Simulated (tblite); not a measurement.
**Frequency calculation, with input and output: ZrHF3**

The run: frequency calculation of ZrHF3. Method and program: GFN1-xTB, R-SCC (tblite 0.8.0).

The geometry was optimised with GFN1-xTB.

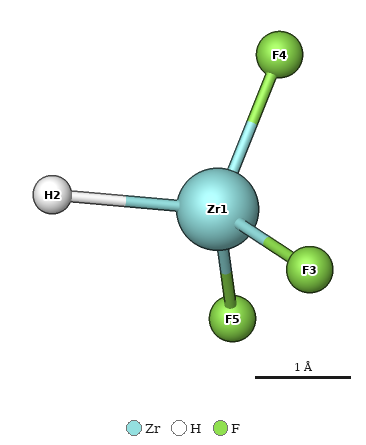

The input geometry (ball-and-stick view, seen at a tilt; atoms are numbered from 1 in the order of the input). Sticks mark near contacts. Bond lengths as drawn: F–Zr 1.82 Å and H–Zr 1.81 Å.

### The input (run.py)
```python
# GFN1-xTB harmonic vibrations
import json
import numpy as np
from tblite.interface import Calculator
from tblite.interface import symbols_to_numbers
from ase.data import atomic_masses

symbols = list(map(str, np.loadtxt("input.xyz", skiprows=2, usecols=0, dtype=str, ndmin=1)))
numbers = np.array(symbols_to_numbers(symbols))
positions = np.loadtxt("input.xyz", skiprows=2, usecols=(1, 2, 3), ndmin=2) / 0.529177210903

xtb = Calculator("GFN1-xTB", numbers, positions, charge=0, uhf=0)
xtb.set("verbosity", 0)
xtb.set("accuracy", 0.01)
result = xtb.singlepoint()
h = 0.005  # bohr
n = positions.size
H, D = np.zeros((n, n)), np.zeros((n, 3))
for a in range(n):
    g, d = [], []
    for sign in (1, -1):
        x = positions.ravel().copy()
        x[a] += sign * h
        xtb.update(x.reshape(-1, 3))
        y = xtb.singlepoint()
        g.append(y.get('gradient').ravel())
        d.append(y.get('dipole'))
    H[a], D[a] = (g[0] - g[1]) / (2 * h), (d[0] - d[1]) / (2 * h)
mass = np.repeat(atomic_masses[numbers], 3)
H = (H + H.T) / 2 / np.sqrt(np.outer(mass, mass))
# project out translations and rotations
com = positions - atomic_masses[numbers] @ positions / atomic_masses[numbers].sum()
T = [np.tile(v, len(numbers)) for v in np.eye(3)] + [np.cross(com, v).ravel() for v in np.eye(3)]
U, sv, _ = np.linalg.svd((np.array(T) * np.sqrt(mass)).T)
Q = U[:, (sv > 1e-3 * sv.max()).sum():]
w, V = np.linalg.eigh(Q.T @ H @ Q)
freq = np.sign(w) * np.sqrt(np.abs(w)) * 5140.487
inten = (((Q @ V).T / np.sqrt(mass)) @ D) ** 2
inten = inten.sum(axis=1) * 974.88
print(f"E = {result.get('energy'):.8f} Eh, max gradient {np.abs(result.get('gradient')).max():.2e} Eh/bohr")
print("mode   frequency/cm^-1   IR/(km/mol)")
for i, (v, s) in enumerate(zip(freq, inten), 1):
    print(f"{i:4d} {v:14.2f} {s:14.3f}")
zpe = freq[freq > 0].sum() / 2 / 219474.63
print(f"imaginary modes: {(freq < -10).sum()}, zero-point energy {zpe:.6f} Eh = {zpe * 627.5095:.4f} kcal/mol")
out = {k: np.asarray(result.get(k)).tolist() for k in ("energy", "gradient", "charges", "dipole", "orbital-energies", "orbital-occupations")}
out.update(symbols=symbols, positions=(positions * 0.529177210903).tolist(), frequencies=freq.tolist(), intensities=inten.tolist(), zpe=zpe)
json.dump(out, open("results.json", "w"))
```

### File input.xyz
```
5

Zr     0.000046    -0.000074     0.008112
H      0.010473    -0.017465     1.818655
F      1.709720     0.010062    -0.618764
F     -0.863743     1.487404    -0.589671
F     -0.856496    -1.479928    -0.618323
```

Launch command:
```bash
python run.py
```

### Output
```
E = -17.58366372 Eh, max gradient 5.47e-06 Eh/bohr
mode   frequency/cm^-1   IR/(km/mol)
   1         132.40         24.241
   2         132.41         24.241
   3         161.57         74.046
   4         470.54        310.859
   5         470.56        310.844
   6         572.42         20.646
   7         611.01        128.766
   8         611.01        128.764
   9        1509.62        122.709
imaginary modes: 0, zero-point energy 0.010643 Eh = 6.6783 kcal/mol
```

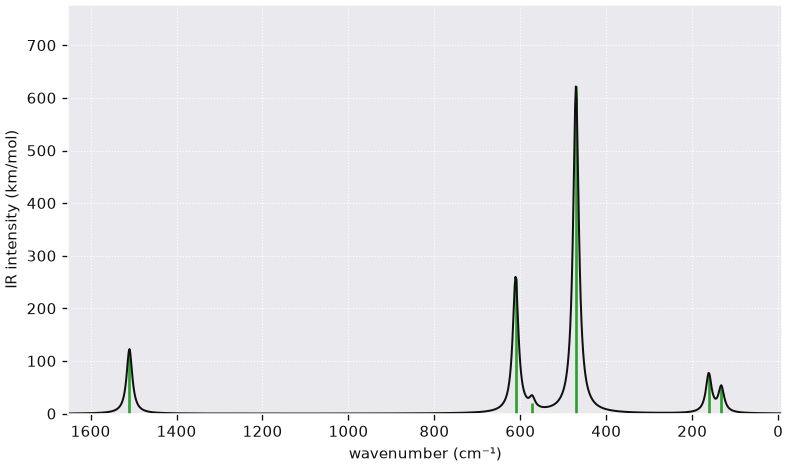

Harmonic infrared spectrum, unscaled: sticks (degenerate modes added up, dark ones marked on the axis) with a Lorentzian envelope of 16 cm⁻¹ full width, scaled to the tallest stick. 9 modes from 132 to 1510 cm⁻¹, none imaginary. The strongest line is at 471 cm⁻¹ (622 km/mol). All modes, in cm⁻¹ (km/mol): 132 (24), 132 (24), 162 (74), 471 (311), 471 (311), 572 (21), 611 (129), 611 (129), 1510 (123).

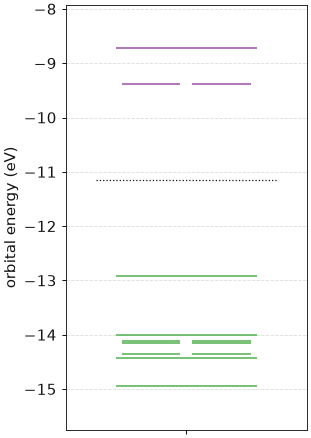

Orbital energies near the frontier; the dotted line parts filled from empty levels, and levels within 0.02 eV of each other stand side by side. Highest filled −12.91 eV, lowest empty −9.37 eV, 3.54 eV apart.

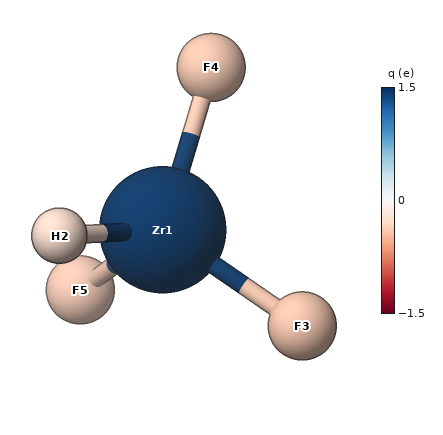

Mulliken charges, as the colour of each atom (ball-and-stick view, seen at a tilt; atoms are numbered from 1 in the order of the input). By element: Zr +1.47, H −0.24 and F −0.41 e.

### Summary

| quantity | value |
| --- | --- |
| outcome | converged |
| total energy | −17.583664 hartree |
| basis functions | 23 |
| largest force | 0.000 eV/Å |
| HOMO | −12.91 eV |
| LUMO | −9.37 eV |
| zero-point energy | 0.010643 hartree |
| dipole moment | 0.24 D |
| wavenumbers, lowest and highest | 132 and 1510 cm⁻¹ |
| hardware | 1 thread of Intel Xeon @ 2.70GHz, 189 GiB of memory available, shared host |
| peak memory | 0.069 GiB |

Time and hardware: the tblite run behind this (5 atoms in its input) needed 0.29 s (wall time) on one thread of Intel Xeon at 2.7 GHz. The machine was shared, so the time is rough.
